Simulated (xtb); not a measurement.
# GFN2-xTB run of C3H7NSi (SMILES C1=NC[SiH2]C1)

What is the vertical ionisation energy of C3H7NSi at GFN2-xTB? 

The calculation is run with xtb 6.7.1.

1 further run of the same task is left out (set aside as unsound or not needed).

## Step 1: The molecule

C3H7NSi has 12 atoms, charge 0, and is taken as a singlet. As SMILES, `C1=NC[SiH2]C1`. The shape is that of a GFN2-xTB optimisation. This is one conformer, not always the lowest.

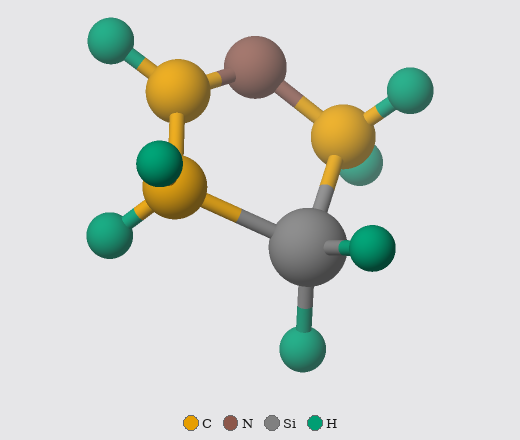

The structure, seen from a chosen angle (carbon amber, nitrogen brown, silicon grey, hydrogen teal).

## Step 2: Energy and forces at GFN2-xTB

The input, struc.xyz:

```xyz
12

C     -1.27408    -0.65050     0.07025
N     -0.52301    -1.15548     0.93733
C      0.81564    -0.61667     1.01407
Si     0.96987     0.75506    -0.32430
C     -0.83676     0.45500    -0.85458
H     -2.28461    -1.03326    -0.01071
H      0.96309    -0.26127     2.03639
H      1.50787    -1.45105     0.88042
H      1.93202     0.42788    -1.37625
H      1.18452     2.08843     0.23725
H     -1.49578     1.31386    -0.72230
H     -0.95876     0.12800    -1.88757
```

Run with:

```console
$ xtb --grad --gfn 2 --json --parallel 1 -- struc.xyz > xtb.out
```

Log:

```text
* xtb version 6.7.1
[...]
          :  # basis functions                  33          :
[...]
          :  # electrons                        28          :
[...]
          :  Hamiltonian                  GFN2-xTB          :
[...]
          :  net charge                          0          :
          :  unpaired electrons                  0          :
[...]
   *** convergence criteria satisfied after 12 iterations ***
[...]
         ::                     SUMMARY                     ::
         :::::::::::::::::::::::::::::::::::::::::::::::::::::
         :: total energy             -14.608064806942 Eh    ::
         :: gradient norm              0.000457360715 Eh/a0 ::
         :: HOMO-LUMO gap              3.645604265860 eV    ::
         ::.................................................::
         :: SCC energy               -14.807522532477 Eh    ::
         :: -> isotropic ES            0.023045476778 Eh    ::
         :: -> anisotropic ES          0.003475209505 Eh    ::
         :: -> anisotropic XC          0.013003459951 Eh    ::
         :: -> dispersion             -0.007555689277 Eh    ::
         :: repulsion energy           0.199457725535 Eh    ::
         :: add. restraining           0.000000000000 Eh    ::
         :: total charge               0.000000000000 e     ::
         :::::::::::::::::::::::::::::::::::::::::::::::::::::
[...]
        14        2.0000           -0.3554117              -9.6712 (HOMO)
        15                         -0.2214382              -6.0256 (LUMO)
[...]
     #   Z          covCN         q      C6AA      α(0)
     1   6 C        2.958     0.067    26.504     8.444
     2   7 N        1.850    -0.247    27.290     7.742
     3   6 C        3.686    -0.087    22.372     6.771
     4  14 Si       3.697     0.450    98.434    19.002
     5   6 C        3.703    -0.171    23.999     7.004
     6   1 H        0.925     0.029     2.603     2.523
     7   1 H        0.924     0.034     2.534     2.489
     8   1 H        0.924     0.034     2.535     2.490
     9   1 H        0.919    -0.086     5.089     3.528
    10   1 H        0.919    -0.086     5.090     3.529
    11   1 H        0.924     0.032     2.560     2.502
    12   1 H        0.924     0.032     2.561     2.502
[...]
molecular dipole:
                 x           y           z       tot (Debye)
 q only:        0.424       0.567      -0.382
   full:        0.147       0.579      -0.521       2.015
molecular quadrupole (traceless):
[...]
          | TOTAL ENERGY              -14.608064806942 Eh   |
          | GRADIENT NORM               0.000457360715 Eh/α |
          | HOMO-LUMO GAP               3.645604265860 eV   |
           -------------------------------------------------
[...]
```

Standard error:

```text
normal termination of xtb
```

Wall time 0.047 s (1 thread of Intel Xeon Platinum 8259CL at 2.50GHz (Skylake/Cascade Lake), shared host).

## Step 3: The doublet cation: a single-point energy at GFN2-xTB

The input, in.coord:

```
$coord angs
    -1.2740800    -0.6505000     0.0702500  C
    -0.5230100    -1.1554800     0.9373300  N
     0.8156400    -0.6166700     1.0140700  C
     0.9698700     0.7550600    -0.3243000  Si
    -0.8367600     0.4550000    -0.8545800  C
    -2.2846100    -1.0332600    -0.0107100  H
     0.9630900    -0.2612700     2.0363900  H
     1.5078700    -1.4510500     0.8804200  H
     1.9320200     0.4278800    -1.3762500  H
     1.1845200     2.0884300     0.2372500  H
    -1.4957800     1.3138600    -0.7223000  H
    -0.9587600     0.1280000    -1.8875700  H
$end
```

Run with:

```console
$ xtb in.coord --chrg 1 -u 1 --gfn2 --parallel 1 > xtb.out 2> xtb.err
```

Log:

```text
* xtb version 6.7.1
[...]
          :  # basis functions                  33          :
[...]
          :  # electrons                        27          :
[...]
          :  Hamiltonian                  GFN2-xTB          :
[...]
          :  net charge                          1          :
          :  unpaired electrons                  1          :
[...]
   *** convergence criteria satisfied after 14 iterations ***
[...]
         ::                     SUMMARY                     ::
         :::::::::::::::::::::::::::::::::::::::::::::::::::::
         :: total energy             -14.132730174942 Eh    ::
         :: gradient norm              0.100924590969 Eh/a0 ::
         :: HOMO-LUMO gap              3.800193561071 eV    ::
         ::.................................................::
         :: SCC energy               -14.332187900477 Eh    ::
         :: -> isotropic ES            0.110649751590 Eh    ::
         :: -> anisotropic ES         -0.008970428006 Eh    ::
         :: -> anisotropic XC          0.008963060095 Eh    ::
         :: -> dispersion             -0.006183193835 Eh    ::
         :: repulsion energy           0.199457725535 Eh    ::
         :: add. restraining           0.000000000000 Eh    ::
         :: total charge               1.000000000000 e     ::
         :::::::::::::::::::::::::::::::::::::::::::::::::::::
[...]
        14        1.0000           -0.5921088             -16.1121 (HOMO)
        15                         -0.4524543             -12.3119 (LUMO)
[...]
     #   Z          covCN         q      C6AA      α(0)
     1   6 C        2.958     0.081    26.196     8.395
     2   7 N        1.850    -0.039    22.720     7.064
     3   6 C        3.686    -0.081    22.252     6.753
     4  14 Si       3.697     0.552    95.919    18.758
     5   6 C        3.703    -0.166    23.892     6.989
     6   1 H        0.925     0.138     1.475     1.899
     7   1 H        0.924     0.123     1.591     1.972
     8   1 H        0.924     0.123     1.590     1.972
     9   1 H        0.919     0.012     2.860     2.645
    10   1 H        0.919     0.012     2.859     2.645
    11   1 H        0.924     0.122     1.594     1.974
    12   1 H        0.924     0.122     1.594     1.975
[...]
molecular dipole:
                 x           y           z       tot (Debye)
 q only:        0.475       0.450      -0.240
   full:        0.215       0.245      -0.147       0.909
molecular quadrupole (traceless):
[...]
          | TOTAL ENERGY              -14.132730174942 Eh   |
          | GRADIENT NORM               0.100924590969 Eh/α |
          | HOMO-LUMO GAP               3.800193561071 eV   |
           -------------------------------------------------
[...]
```

Standard error:

```text
normal termination of xtb
```

It took 0.051 s on 1 thread of Intel Xeon Platinum 8259CL at 2.50GHz (Skylake/Cascade Lake), shared host.

## Step 4: Results

At GFN2-xTB:

```
                                          quantity          value
                     singlet C3H7NSi: total energy   -14.60806 Eh
                    singlet C3H7NSi: dipole moment         2.02 D
                      singlet C3H7NSi: HOMO energy       -9.67 eV
                      singlet C3H7NSi: LUMO energy       -6.03 eV
                    singlet C3H7NSi: HOMO–LUMO gap        3.65 eV
                singlet C3H7NSi: dispersion energy  -19.84 kJ/mol
         singlet C3H7NSi: largest force on an atom     0.013 eV/Å
   singlet C3H7NSi: mean polarisability (D4 model)     68.5 bohr³
                      doublet cation: total energy   -14.13273 Eh
       doublet cation: HOMO energy (partly filled)      -16.11 eV
                       doublet cation: LUMO energy      -12.31 eV
                 doublet cation: dispersion energy  -16.23 kJ/mol
    doublet cation: mean polarisability (D4 model)     63.0 bohr³
vertical ionisation energy (to the doublet cation)      12.935 eV
```

The vertical ionisation energy comes to 12.93 eV (298 kcal/mol). No empirical shift is applied, and without it xTB methods put this difference several eV too high.
